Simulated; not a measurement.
# CH6O2Si: what the fields show

Input file:

```
crystal:
  periodic: [false, false, false]
  atoms:
    - { symbol: Si, position_ang: [0.0, 0.0, 0.0] }
    - { symbol: C, position_ang: [0.0, 0.0, 1.87] }
    - { symbol: H, position_ang: [-0.9996, -0.3092, 2.2405] }
    - { symbol: H, position_ang: [0.7676, -0.7111, 2.2405] }
    - { symbol: H, position_ang: [0.232, 1.0203, 2.2405] }
    - { symbol: H, position_ang: [1.3768, 0.0, -0.4862] }
    - { symbol: O, position_ang: [-0.7913, 1.3709, -0.5594] }
    - { symbol: H, position_ang: [-1.7491, 1.1401, -0.7818] }
    - { symbol: O, position_ang: [-0.7913, -1.3709, -0.5594] }
    - { symbol: H, position_ang: [-1.2459, -1.8365, 0.2129] }
basis:
  gaussian: { orbitals: "6-31G" }
hamiltonian:
  xc: r2scan
relax:
  f_tol: 0.02
  max_steps: 40
output:
  orbitals: {}
```

Command:

```sh
dft run input.yaml --threads 1 --pin off --max-ram 2048MiB --backend cpu --events-out ev --progress --plain --runs-dir out
```

The fields are those of the run's last geometry, not of the input's.

Computed with an electronic-structure code, RKS r2SCAN/6-31G.

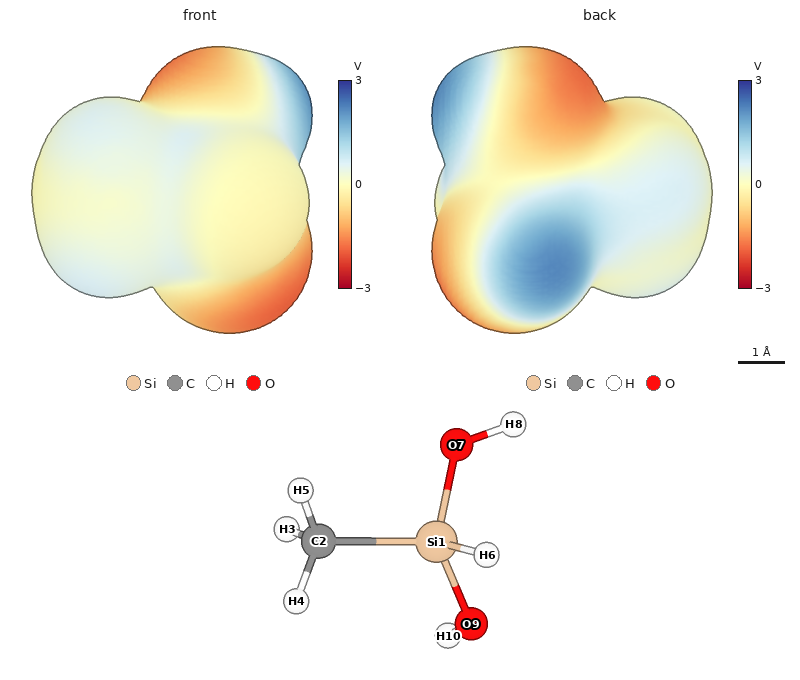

Figure 1. The electrostatic potential painted on the density surface at 0.001 e/bohr³, seen from the front and from behind; red is negative and blue positive. The bare structure is drawn below in the same view.

Question: Describe the electrostatic potential map.

Answer: The most negative region (about −1.8 V) lies over O9, the most positive (about +2.1 V) over H8 and H10. O9 is a likely acceptor of a hydrogen bond.

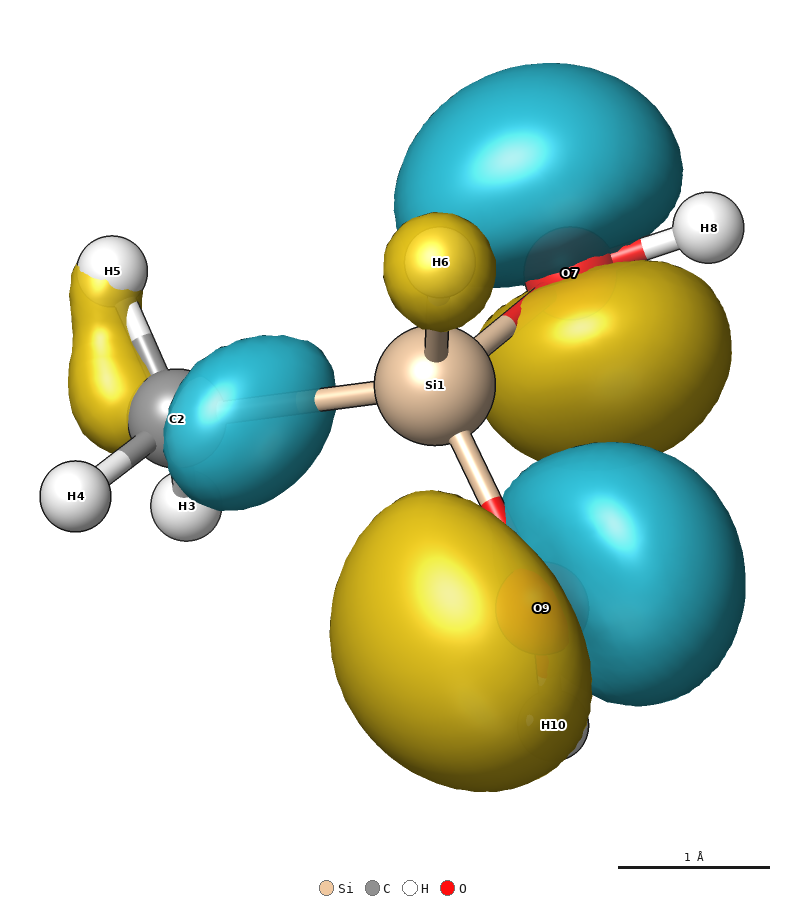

Figure 2. The HOMO at ±0.1 Å⁻³ᐟ² (yellow and cyan are the two phases), seen at a tilt.

Question: Where does this orbital lie, and at what energy?

Answer: Its weight (Hirshfeld) is mainly on O9 (about 45 %) and O7 (about 35 %); largely a combination of lone pairs on O9 and O7. Its energy is −7.09 eV.

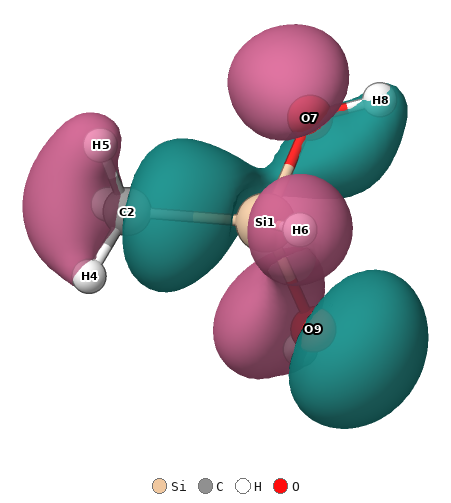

Figure 3. The HOMO−1 at ±0.08 Å⁻³ᐟ² (teal and pink are the two phases), seen at a tilt.

Question: Where does this orbital lie, and at what energy?

Answer: It lies mainly on O9 (about 45 %), O7 (about 15 %), C2 (about 15 %) and Si1 (about 10 %). Its energy is −7.31 eV.

Run time: the r2SCAN/6-31G relaxation behind this (10 atoms in its input) took 68 s of wall time on one thread of Arm Neoverse V1, with a peak memory of 0.14 GiB. The host was shared, so the time is rough. The program was a development build.
